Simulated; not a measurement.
AlBNH3F: single-point calculation

- system: AlBNH3F, multiplicity 2
- method: PBE/def2-SVP, UKS

The geometry was optimised with r2SCAN/def2-SVP.

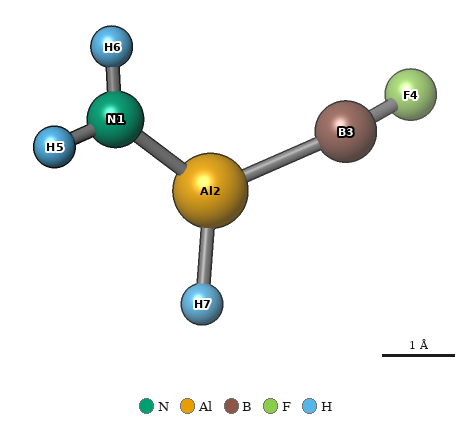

*The structure as given in the input (ball-and-stick view, seen at a tilt; atoms are numbered from 1 in the order of the input). Sticks mark near contacts.*

Summary:

```tsv
quantity	value
outcome	converged
total energy	−423.118574 hartree
basis functions	75
⟨S²⟩	0.754
SCF solution under orbital rotations	stable
hardware	1 thread of Arm Neoverse V1, 24 GiB of memory available, shared host
wall time	3.6 s
peak memory	0.12 GiB
```

The input:
```yaml
crystal:
  periodic: [false, false, false]
  atoms:
    - {symbol: N, position_ang: [-1.120251, 1.417624, 0.232221]}
    - {symbol: Al, position_ang: [0.126506, 0.189297, 0.561284]}
    - {symbol: B, position_ang: [0.675394, -1.167392, -0.921400]}
    - {symbol: F, position_ang: [0.603647, -2.347960, -1.459669]}
    - {symbol: H, position_ang: [-1.251245, 2.250514, 0.799173]}
    - {symbol: H, position_ang: [-1.816201, 1.400537, -0.506423]}
    - {symbol: H, position_ang: [1.121150, 0.404080, 1.781414]}
basis:
  gaussian:
    orbitals: def2-SVP
magnetization:
  spin_polarized: true
  initial_magnetization: 1
hamiltonian:
  xc: pbe
```

Run as:
```bash
dft run in.yaml --threads 1 --pin off --max-ram 3480MiB --events-out events.jsonl --progress --plain --runs-dir runs
```

Output:
```
Functional definition: PBE
  name "PBE"
  parameter kappa = 0.804
  parameter beta = 0.06672455060314922
  exchange = pbe_x(kappa = kappa, mu = beta*pi^2/3)
  correlation = pbe_c(beta = beta)
841 factors; their error is unknown
mean field evaluation 1: about -11504.2873 eV, gradient 4.7e1 eV
mean field evaluation 2: about -11442.1693 eV, gradient 9.6e1 eV
mean field evaluation 4: about -11513.0469 eV, gradient 1.1e1 eV
mean field evaluation 8: about -11513.6839 eV, gradient 1.1e-1 eV
mean field evaluation 16: about -11513.6429 eV, gradient 8.8e-4 eV
mean field -11513.64289693 eV, -423.1185722347 hartree, gradient 2.5e-5 eV, S^2 0.753754; 3 other end points of the search recorded, 0 dependent functions left out
reference -11513.64293580 eV, -423.1185736631 hartree; 19, 18 occupied and 56, 57 virtual orbitals, 841 factors
Total energy: -11513.64293580 eV, -423.1185736631 hartree
```
